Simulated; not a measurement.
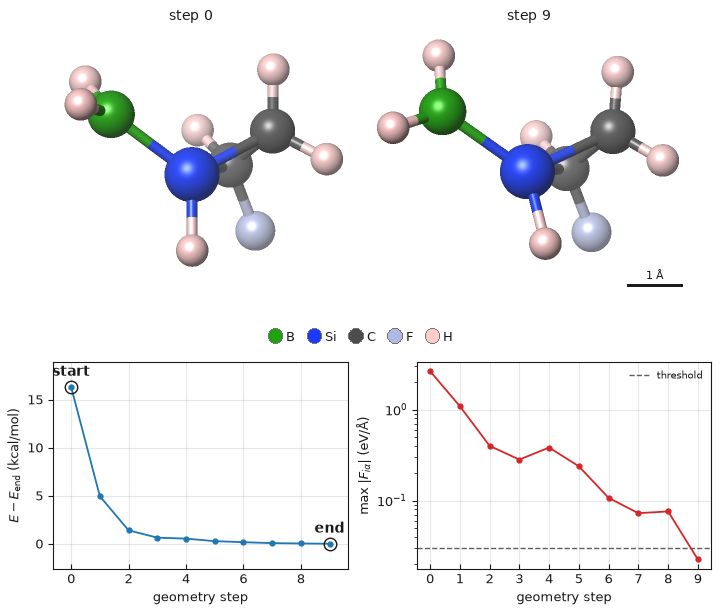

First and last geometry of a relaxation of C2H6BFSi (coarse preliminary run), with the history of the run. A ball-and-stick model, seen at a tilt.

The start comes from a force field.

Level of theory: RKS PBE-D4/def2-SVP.

Input file:
```yaml
crystal:
  periodic: [false, false, false]
  atoms:
    - {symbol: B, position_ang: [-1.695100, 0.992800, 0.186300]}
    - {symbol: Si, position_ang: [-0.525000, -0.417000, 0.576200]}
    - {symbol: C, position_ang: [1.288300, -0.003900, 0.410000]}
    - {symbol: C, position_ang: [0.816300, -0.544800, -0.824400]}
    - {symbol: F, position_ang: [1.140000, -1.863500, -1.089800]}
    - {symbol: H, position_ang: [-2.553900, 1.379900, 0.967900]}
    - {symbol: H, position_ang: [-1.646600, 1.600400, -0.858800]}
    - {symbol: H, position_ang: [-0.953500, -1.755000, 0.880700]}
    - {symbol: H, position_ang: [1.549000, 1.098100, 0.424400]}
    - {symbol: H, position_ang: [1.992700, -0.697700, 0.998600]}
    - {symbol: H, position_ang: [0.653200, 0.153700, -1.650500]}
basis:
  gaussian: {orbitals: def2-SVP}
hamiltonian: {xc: pbe, dispersion: d4}
relax: {f_tol: 0.03, max_steps: 200}
```

Command:
```bash
dft run in.yaml --threads 4 --pin off --events-out ev --progress --plain --max-ram 10444MiB
```

Read the history and describe the run.

It converged. After 9 geometry steps the energy has fallen by 16.3 kcal/mol. The largest force component goes from 2.6 to 0.022 eV/Å. H6 moves most after the best rigid fit: 0.69 Å. Largest moves by element: H 0.69 Å, B 0.15 Å, F 0.10 Å, C 0.08 Å, Si 0.07 Å. Among the contacts that change: Si2–C3 1.867 → 1.940 Å, B1–Si2 1.873 → 1.939 Å, Si2–H8 1.438 → 1.496 Å, C3–H10 1.151 → 1.103 Å. Bond angles that change, for instance: C3–Si2–H8 120.9° → 109.6°, F5–C4–H11 119.9° → 112.3°, Si2–C4–F5 111.2° → 117.0°. Among other motions, torsion angles change about B1–Si2 by about 45°. Cost: 13 s on 4 threads of Arm Neoverse V1 (shared host).

```json
{"step": "0", "E − E(0), kcal/mol": "0.00", "largest force component, eV/Å": "2.6451"}
{"step": "1", "E − E(0), kcal/mol": "-11.38", "largest force component, eV/Å": "1.0916"}
{"step": "2", "E − E(0), kcal/mol": "-14.93", "largest force component, eV/Å": "0.3996"}
{"step": "3", "E − E(0), kcal/mol": "-15.69", "largest force component, eV/Å": "0.2817"}
{"step": "4", "E − E(0), kcal/mol": "-15.79", "largest force component, eV/Å": "0.3825"}
{"step": "5", "E − E(0), kcal/mol": "-16.05", "largest force component, eV/Å": "0.2381"}
{"step": "6", "E − E(0), kcal/mol": "-16.16", "largest force component, eV/Å": "0.1070"}
{"step": "7", "E − E(0), kcal/mol": "-16.26", "largest force component, eV/Å": "0.0725"}
{"step": "8", "E − E(0), kcal/mol": "-16.30", "largest force component, eV/Å": "0.0759"}
{"step": "9", "E − E(0), kcal/mol": "-16.32", "largest force component, eV/Å": "0.0225"}
```
